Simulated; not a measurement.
## W4S9: geometry relaxation (part 1 of 4)

- system: W4S9 (slab, 13 atoms in the cell)
- method: DFT PBE+D3(BJ), scalar-relativistic, plane waves, PAW, PAW set soft_1, spin-polarised

The input holds or restrains some coordinates. Forces given for the steps count only the free coordinates. Figures and captions count atoms from 1; the log counts them from 0 in places.

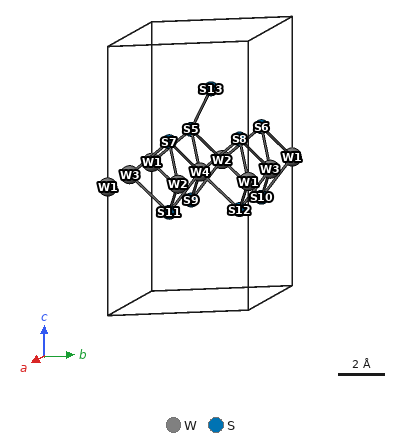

Figure 1. The input geometry (ball-and-stick view of the cell of the calculation, with the vacuum cut short, seen slightly off an axis; atoms are numbered from 1 in the order of the input). An atom can appear more than once, as a periodic image.

**The input**
```yaml
crystal:
  lattice:
    - [6.3191888688, -1.0e-10, 0.0]
    - [-3.1595944344, 5.4725780917, 0.0]
    - [0.0, 0.0, 18.6518815656]
  atoms:
    - { symbol: W, position: [0.0, 0.0, 0.2989478977] }
    - { symbol: W, position: [0.0, 0.5, 0.2989478977] }
    - { symbol: W, position: [0.5, 0.0, 0.2989478977] }
    - { symbol: W, position: [0.5, 0.5, 0.2989478977] }
    - { symbol: S, position: [0.1666666667, 0.3333333333, 0.3834402197] }
    - { symbol: S, position: [0.1666666667, 0.8333333333, 0.3834402197] }
    - { symbol: S, position: [0.6666666667, 0.3333333333, 0.3834402197] }
    - { symbol: S, position: [0.6666666667, 0.8333333333, 0.3834402197] }
    - { symbol: S, position: [0.1666666667, 0.3333333333, 0.2144555758] }
    - { symbol: S, position: [0.1666666667, 0.8333333333, 0.2144555758] }
    - { symbol: S, position: [0.6666666667, 0.3333333333, 0.2144555758] }
    - { symbol: S, position: [0.6666666667, 0.8333333333, 0.2144555758] }
    - { symbol: S, position: [0.25, 0.5, 0.4832273431], spin: 2.0 }
basis:
  ecutwfc: 420
kpoints:
  mp_grid: { grid: [6, 6, 1] }
hamiltonian:
  xc: pbe
  pseudopotentials: { kind: paw, paw: { folder: soft_1 } }
  dispersion: d3bj
scf:
  occupations: { method: gaussian, width: 0.05 }
output:
  forces: true
  eigenvalues: true
  populations: true
magnetization:
  spin_polarized: true
relax:
  adjacent_minimum: "off"
  f_tol: 0.025
  max_steps: 16
  constraints:
    - { sites: [0, 1, 2, 3, 4, 5, 6, 7, 8, 9, 10, 11] }
    - { sites: [12], fix: xy }
efield:
  axis: 3
  dipole_correction: true
  ramp_width: 0.04
```

Run as:
```bash
dft run input.yaml --threads 4 --pin off --max-ram 12288MiB --backend cpu --events-out ev --progress --plain --runs-dir out
```

**The program's output**
```
Engine: dft, aarch64-unknown-linux-gnu
Pseudopotentials: kind: paw
Pseudopotential: W, paw, valence charge 14, recommended cutoff 420 eV (normal), [file]
Pseudopotential: S, paw, valence charge 6, recommended cutoff 420 eV (normal), [file]
Functional definition: PBE
  parameter kappa = 0.804
  parameter beta = 0.06672455060314922
  exchange = pbe_x(kappa = kappa, mu = beta*pi^2/3)
  correlation = pbe_c(beta = beta)
Crystal: 13 atoms, lattice volume = 645.024 Å³
Basis set: ecut = 420 eV, 12639 PW (Γ), exchange–correlation on 90×90×250 points (8 copies of the dense FFT grid, shifted against one another)
Bands: 69, of which v1, the nominal top of the filled ones, is band 55 counted from 1 (54 counted from 0)
Symmetry: 2 space group operations
k-points: 13 of 36 (time reversal used)
Non-local potential: W, projectors of the file, l = 0: 3, l = 1: 2, l = 2: 2, l = 3: 1
Non-local potential: S, projectors of the file, l = 0: 2, l = 1: 2, l = 2: 1
PAW form: soft (Blöchl's): semilocal exchange-correlation on the pseudo side does not see the compensation charge
PAW one-centre angular grid: W, 590 points (default); XC on 64 Gauss nodes
PAW one-centre angular grid: S, 110 points (default); XC on 64 Gauss nodes
Initial density: superposition of atomic densities (neutral atoms: chi_scale 0, normalization atom)
Starting moments: Σ|m| = 2 μB on 1 of 13 sites
Initial wavefunctions: pseudopotential atomic-orbital guess
Functional: x = pbe(κ = 0.804, μ = 0.2195149727645171), c = pbe(β = 0.06672455060314922)
SCF iter   1: F=—  HF=-49674.402246 eV  |F-HF|=—  |Δ(HF+E_count)|=         —  Δρ=1.56e-2 (↑1.56e-2 ↓1.56e-2)  dr2=5.45e0  dr2_m=3.11e-1  M=0.352 μB ∫|m|=0.890 μB  β_m=0.36  ethr=3.10e-3  p=-0.000 e·Å  D=-1.90e-7 V/Å  ΔV_dip=0.00 eV  dr2_dipole=7.87e-3  V_vac-E_F(+/−)=5.61/5.61 eV  ⟨swp⟩=11.7  Hψ=10181  notcnv=0
Mixer restart at iter 1: flushing history
efield: sawtooth ramp at fractional position 0.8288 (placed from the atoms, in the widest stretch of the axis that holds none; the zero of the levels goes with the place), width 0.0400; the density the first Hamiltonian is built on has a dipole p = -0.000 e·Å; the dipole correction subtracts the counter field D = -1.90e-7 V/Å, which shifts the + side's vacuum level by +0.00 eV against the − side's; the planar-averaged density in the ramp window peaks in size at 3.7e-7 e/Å³
preconditioner: auto → LDOS  [metal: Δε(μ)=0.020 eV  Ē_g=8.724 eV  σ=0.050 eV  W_gap=0.22  n_scr=84 (ndim 8)  ℏωp=12.9 eV  f_vac=0.599  D(μ)=4.93/eV (n_scr^D=12)]
spin=Collinear: LDOS preconditioning applied to the charge; magnetization (m = ρ↑ − ρ↓) channel mixes plain (no charge-response kernel on spin).
SCF iter   2: F=—  HF=-49673.675335 eV  |F-HF|=—  |Δ(HF+E_count)|=   7.27e-1  Δρ=1.03e-2 (↑1.01e-2 ↓1.03e-2)  dr2=1.54e0  dr2_m=2.13e-1  M=0.046 μB ∫|m|=0.692 μB  β_m=0.30  ethr=3.10e-3  p=-0.077 e·Å  D=-2.16e-2 V/Å  ΔV_dip=0.40 eV  dr2_dipole=9.75e-4  V_vac-E_F(+/−)=5.55/5.15 eV  ⟨swp⟩=2.0  Hψ=2903  notcnv=0  defer=180  κ⁻¹=1.0e0(r=1)
preconditioner: auto → Resta (q_TF=auto, 2.032 Å⁻¹)  ε∞=3.3  [insulator: Δε(μ)=0.101 eV  Ē_g=8.556 eV  σ=0.050 eV  W_gap=0.75  n_scr=84 (ndim 8)  ℏωp=12.9 eV  f_vac=0.601  D(μ)=1.46/eV (n_scr^D=2)  ε∞_Penn≈3.3  vacuum switching on, ρ_ref=5.3e-3 e/Å³]
spin=Collinear: Resta preconditioning applied to the charge; magnetization (m = ρ↑ − ρ↓) channel mixes plain (no charge-response kernel on spin).
density mixer auto → broyden: gapped, with many states about μ (density of states about μ 0.38 of a free-electron gas's, 84 screened modes)
SCF iter   3: F=—  HF=-49674.021587 eV  |F-HF|=—  |Δ(HF+E_count)|=   3.46e-1  Δρ=5.22e-3 (↑4.99e-3 ↓5.22e-3)  dr2=2.12e-1  dr2_m=6.76e-2  M=0.000 μB ∫|m|=0.434 μB  β_m=0.33  ethr=1.40e-3  p=-0.140 e·Å  D=-3.93e-2 V/Å  ΔV_dip=0.73 eV  dr2_dipole=7.03e-5  V_vac-E_F(+/−)=5.59/4.86 eV  ⟨swp⟩=3.3  Hψ=3302  notcnv=0  defer=180  κ⁻¹=7.4e-2(r=2)
SCF iter   4: F=—  HF=-49674.348115 eV  |F-HF|=—  |Δ(HF+E_count)|=         —  Δρ=3.93e-3 (↑3.49e-3 ↓3.93e-3)  dr2=9.45e-2  dr2_m=4.79e-2  M=0.000 μB ∫|m|=0.149 μB  β_m=0.41  ethr=1.93e-4  p=-0.142 e·Å  D=-3.97e-2 V/Å  ΔV_dip=0.74 eV  dr2_dipole=9.13e-4  V_vac-E_F(+/−)=5.67/4.93 eV  ⟨swp⟩=2.4  Hψ=2792  notcnv=0  defer=189  κ⁻¹=7.4e-2(r=2)
SCF iter   5: F=—  HF=-49674.339199 eV  |F-HF|=—  |Δ(HF+E_count)|=   8.92e-3  Δρ=2.21e-3 (↑1.95e-3 ↓2.21e-3)  dr2=3.23e-2  dr2_m=1.49e-2  M=0.000 μB ∫|m|=0.099 μB  β_m=0.31  ethr=8.59e-5  p=-0.152 e·Å  D=-4.25e-2 V/Å  ΔV_dip=0.79 eV  dr2_dipole=1.66e-4  V_vac-E_F(+/−)=5.72/4.93 eV  ⟨swp⟩=1.8  Hψ=2138  notcnv=0  defer=190  κ⁻¹=8.0e-3(r=3)
SCF iter   6: F=—  HF=-49674.320618 eV  |F-HF|=—  |Δ(HF+E_count)|=   1.86e-2  Δρ=4.27e-4 (↑4.27e-4 ↓3.88e-4)  dr2=2.29e-3  dr2_m=4.96e-4  M=0.000 μB ∫|m|=0.033 μB  β_m=0.33  ethr=2.93e-5  p=-0.162 e·Å  D=-4.54e-2 V/Å  ΔV_dip=0.85 eV  dr2_dipole=5.17e-6  V_vac-E_F(+/−)=5.77/4.92 eV  ⟨swp⟩=2.5  Hψ=2964  notcnv=0  defer=190  κ⁻¹=2.2e-4(r=4)
SCF iter   7: F=—  HF=-49674.320170 eV  |F-HF|=—  |Δ(HF+E_count)|=   4.48e-4  Δρ=2.60e-4 (↑2.60e-4 ↓2.48e-4)  dr2=6.69e-4  dr2_m=2.04e-4  M=0.000 μB ∫|m|=0.025 μB  β_m=0.30  ethr=2.08e-6  p=-0.162 e·Å  D=-4.53e-2 V/Å  ΔV_dip=0.85 eV  dr2_dipole=1.35e-6  V_vac-E_F(+/−)=5.76/4.91 eV  ⟨swp⟩=2.0  Hψ=2877  notcnv=0  defer=190  κ⁻¹=1.8e-4(r=5)
SCF iter   8: F=—  HF=-49674.319926 eV  |F-HF|=—  |Δ(HF+E_count)|=   2.45e-4  Δρ=1.39e-4 (↑1.39e-4 ↓1.39e-4)  dr2=1.73e-4  dr2_m=6.57e-5  M=0.000 μB ∫|m|=0.015 μB  β_m=0.45  ethr=6.08e-7  p=-0.162 e·Å  D=-4.55e-2 V/Å  ΔV_dip=0.85 eV  dr2_dipole=7.72e-6  V_vac-E_F(+/−)=5.76/4.91 eV  ⟨swp⟩=2.0  Hψ=2808  notcnv=0  defer=190  κ⁻¹=7.0e-5(r=6)
SCF iter   9: F=—  HF=-49674.320193 eV  |F-HF|=—  |Δ(HF+E_count)|=   2.67e-4  Δρ=5.64e-5 (↑5.64e-5 ↓5.55e-5)  dr2=4.93e-5  dr2_m=9.39e-6  M=0.000 μB ∫|m|=0.008 μB  β_m=1.00  ethr=1.57e-7  p=-0.161 e·Å  D=-4.51e-2 V/Å  ΔV_dip=0.84 eV  dr2_dipole=1.28e-6  V_vac-E_F(+/−)=5.75/4.91 eV  ⟨swp⟩=3.0  Hψ=3313  notcnv=0  defer=190  κ⁻¹=1.1e-5(r=7)
SCF iter  10: F=—  HF=-49674.320258 eV  |F-HF|=—  |Δ(HF+E_count)|=   6.48e-5  Δρ=1.85e-5 (↑1.85e-5 ↓1.57e-5)  dr2=1.17e-5  dr2_m=3.94e-7  M=0.000 μB ∫|m|=0.002 μB  β_m=0.37  ethr=4.48e-8  p=-0.159 e·Å  D=-4.47e-2 V/Å  ΔV_dip=0.83 eV  dr2_dipole=1.59e-6  V_vac-E_F(+/−)=5.75/4.91 eV  ⟨swp⟩=3.0  Hψ=3580  notcnv=0  defer=190  κ⁻¹=1.6e-6(r=8)
SCF iter  11: F=—  HF=-49674.320258 eV  |F-HF|=—  |Δ(HF+E_count)|=   5.59e-7  Δρ=1.08e-5 (↑1.08e-5 ↓1.05e-5)  dr2=1.67e-6  dr2_m=1.51e-7  M=0.000 μB ∫|m|=0.001 μB  β_m=0.30  ethr=1.06e-8  p=-0.159 e·Å  D=-4.46e-2 V/Å  ΔV_dip=0.83 eV  dr2_dipole=9.31e-8  V_vac-E_F(+/−)=5.74/4.91 eV  ⟨swp⟩=2.0  Hψ=2712  notcnv=0  defer=190  κ⁻¹=4.1e-7(r=8)
SCF iter  12: F=—  HF=-49674.320256 eV  |F-HF|=—  |Δ(HF+E_count)|=   2.52e-6  Δρ=5.96e-6 (↑4.78e-6 ↓5.96e-6)  dr2=4.83e-7  dr2_m=5.77e-8  M=0.000 μB ∫|m|=0.000 μB  β_m=0.30  ethr=1.52e-9  p=-0.159 e·Å  D=-4.45e-2 V/Å  ΔV_dip=0.83 eV  dr2_dipole=5.93e-9  V_vac-E_F(+/−)=5.74/4.91 eV  ⟨swp⟩=13.7  Hψ=8510  notcnv=0  κ⁻¹=8.8e-6(r=8)
SCF iter  13: F=-49674.320256 eV  HF=-49674.320256 eV  |F-HF|=6.50e-8  |Δ(HF+E_count)|=   3.10e-7  Δρ=2.76e-6 (↑1.85e-6 ↓2.76e-6)  dr2=1.48e-7  dr2_m=1.36e-8  M=0.000 μB ∫|m|=0.000 μB  ethr=4.39e-10  p=-0.159 e·Å  D=-4.45e-2 V/Å  ΔV_dip=0.83 eV  dr2_dipole=1.20e-8  V_vac-E_F(+/−)=5.74/4.91 eV  ⟨swp⟩=3.0  Hψ=4150  notcnv=0
WARN: the starting moments were not kept: the SCF closed with an absolute magnetisation of 1.5e-4 μB, where they sum to 2 μB in size (1 site). That is at most 0.1 of that sum. Measured as dr2_m measures the in/out step, that magnetisation stands 2.4e-9 eV from none, at or under the dr2_threshold of 1.6e-5 eV: it is no larger than a step whose dr2_m would equal this threshold. The system may hold no moment; this SCF shows only that its start led to no more than that. To try another start: raise the starting moments (crystal.atoms[].spin, magnetization.per_species, magnetization.initial_magnetization, or on a non-collinear deck that types none of these the spinor_matrix: blocks that start its atoms; where the total moment is fixed, keep their sum and leave initial_magnetization as it is; typed ones take the place of any that the run laid by itself, positive ones on a crystal's lanthanoids without a Hubbard term where scf.initial_density.shell_occupations: [] is typed) or, if the notice of its spin-set hold's release reads "site moments contracting" or "site moments show no strong build", lengthen the hold (scf.mixing.spin_hold: { on: { confirm: 4 } }). Each may lead to a state that holds a moment. A second SCF, from the converged charge density, with the starting moments and any scf.initial_density.shell_occupations laid on it anew, would have followed, and was not run: the deck does not ask for one (magnetization.retry_lost_moments is false, the default). To let it run, set magnetization.retry_lost_moments: true and run the deck again, where that key's refused combinations let it; where memory then withholds it, that run's warning says so.
SCF 1 converged in 13 iterations: F = -49674.320256 eV  dr2 = 1.48e-7
  greatest PAW one-centre occupation: 0.999 electrons in one spin orbital (limit 2), on the W atom at site 2 (counted from 0), in its partial waves of l = 0
relax step   1: F+E_penalty+E_count = -49674.32025585 eV  Δ(F+E_penalty+E_count) = +0.000e0 eV  max|allowed force component| = 7.149e-1 eV/Å  Δτ_max = 0.0000 Å  (13 SCF iters, dr2 threshold 1.56e-5 eV, accepted)
Initial density: handed on by an earlier stage of this run
Starting moments: Σ|m| = 2 μB on 1 of 13 sites; this step starts from the density that it was given
Initial wavefunctions: those handed on with the density
iter 1 solved again at ethr=1.16e-5 eV; its pass at ethr=3.10e-3 eV (dr2=1.27e-2 eV) is discarded
```

Timing: a run of the PBE+D3(BJ) relaxation behind this (13 atoms in its input) took 2.3 min of wall time on 4 threads of Arm Neoverse V2, with a peak memory of 1.8 GiB. The host was shared, so the time is rough. The program was a development build.
